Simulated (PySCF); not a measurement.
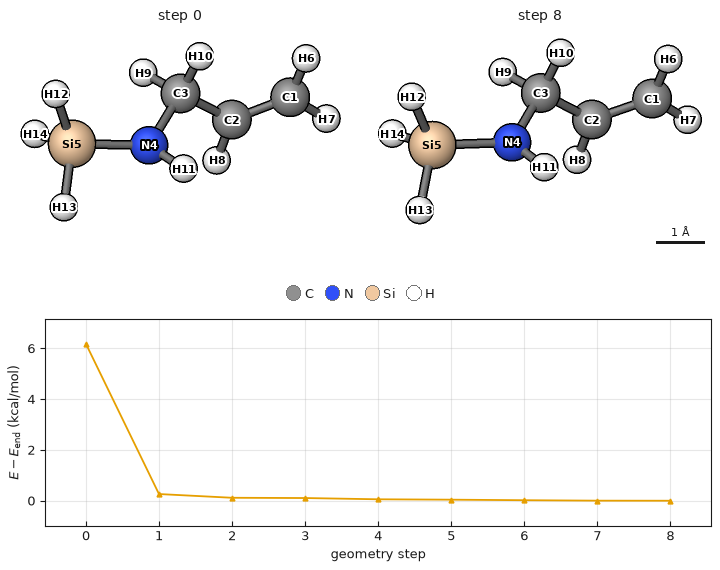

First and last geometry of a relaxation of C₃H₉NSi, with the history of the run. The picture is a ball-and-stick view, seen at a tilt.

The start comes from GFN2-xTB. Its atoms were then displaced at random by about 0.01 Å.

Theory: PBE0-D3(BJ)/def2-SVP geometry optimisation, gas phase (PySCF). 

What do the curves and the structures tell?

It converged. The largest move after the best rigid fit is that of H12, 0.11 Å. By element the largest moves are H 0.11 Å, N 0.10 Å, C 0.06 Å, Si 0.03 Å. Among the contacts that change: Si5–H14 1.448 → 1.496 Å, C3–N4 1.493 → 1.446 Å, N4–Si5 1.686 → 1.730 Å, C1–H6 1.052 → 1.095 Å. Among the angles between lasting bonds that change: N4–Si5–H13 102.2° → 107.6°, C3–N4–H11 108.4° → 113.3°, C2–C1–H6 124.5° → 121.3°. After 8 geometry steps the energy has fallen by 6.18 kcal/mol.

Cost: the PBE0-D3(BJ)/def2-SVP geometry optimisation behind this (14 atoms in its input) took 34 s on one thread of Arm Neoverse V2, with a peak memory of 0.51 GiB. The host was shared with other jobs, which can slow a run.
